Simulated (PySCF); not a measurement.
C$_{2}$H$_{3}$N$_{3}$OSi (SMILES N#C[Si](N)(O)C#N)

Input file:

```
{"job": {"kind": "nmr", "xc": "PBE0", "basis": "pcSseg-1"}, "charge": 0, "multiplicity": 1}
N      1.264150     0.065133     2.685751
C      0.782417     0.111167     1.648270
Si    -0.026363     0.156745    -0.047285
N     -1.346777    -0.893691    -0.284343
O     -0.611309     1.632070    -0.357580
C      1.359500    -0.360290    -1.194548
N      2.219265    -0.675661    -1.880076
H     -2.283749    -0.569580    -0.115603
H     -1.262598    -1.886702    -0.156579
H     -0.085653     2.425462    -0.320535
```

Launched as:

```sh
OMP_NUM_THREADS=1 python probes_run.py task.json out
```

Geometry: GFN2-xTB.

Computed with PBE0/pcSseg-1, SCF density, gas phase, non-relativistic (PySCF 2.14.0).

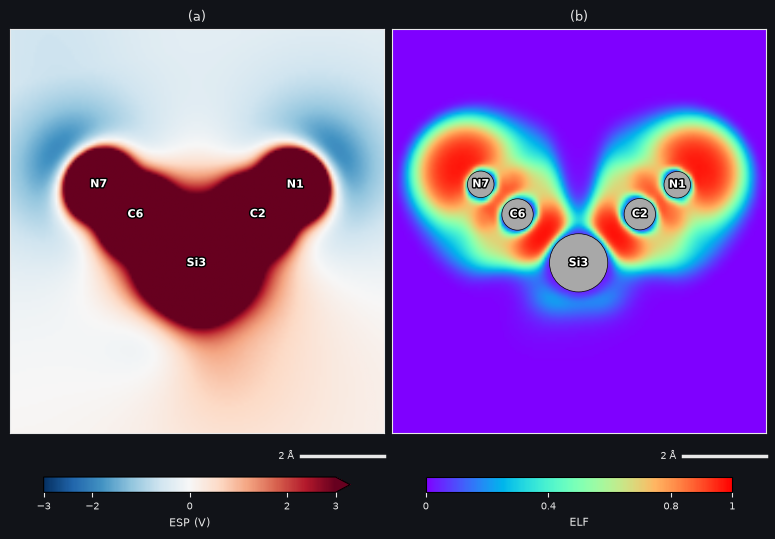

Figure 1. (a) molecular electrostatic potential; (b) ELF on the plane of atoms C2, Si3 and C6. Grey discs cover the atomic cores in the ELF map.

Interpret the plot.

The plane passes through N, C and Si nuclei. C–N (1.14 Å): the ELF peaks at about 0.85 between the atoms: a multiple bond. C–Si (1.87 Å): the ELF peaks at about 1 between the atoms: a covalent bond. The ELF also peaks beside N1 and N7, away from the bonds: lone-pair regions. In this plane, outside the dense part of the molecule, the potential is most negative (−1.9 V) near N7.

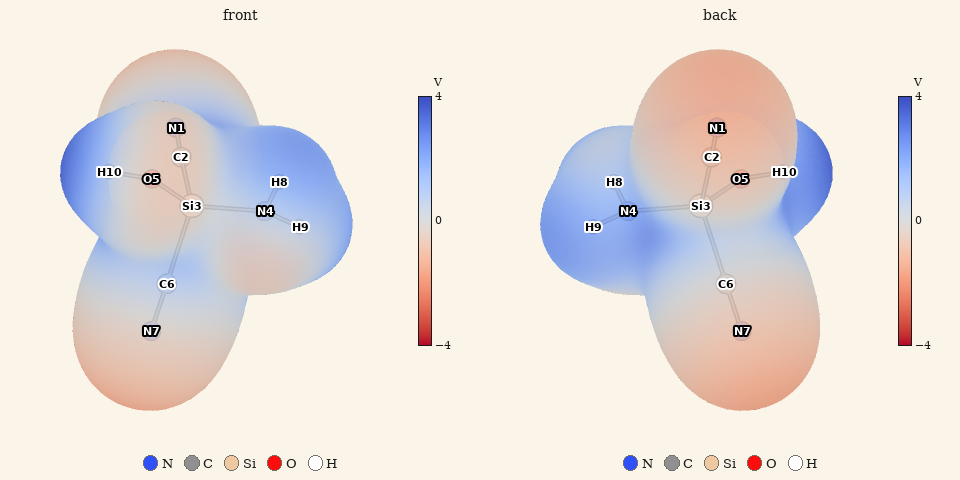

Figure 2. The molecular electrostatic potential painted on the density surface at 0.002 e/bohr³, seen from the front and from behind; the colour scale runs from red (negative) to blue (positive).

Describe the electrostatic potential map.

The most negative region (about −1.6 V) lies over N1 and N7, the most positive (about +3.3 V) over H10.

Timing: the PBE0/pcSseg-1 NMR shielding run behind this (10 atoms in its input) needed 21 s on one thread of Arm Neoverse V1, with a peak memory of 0.68 GiB. The host was shared with other jobs.
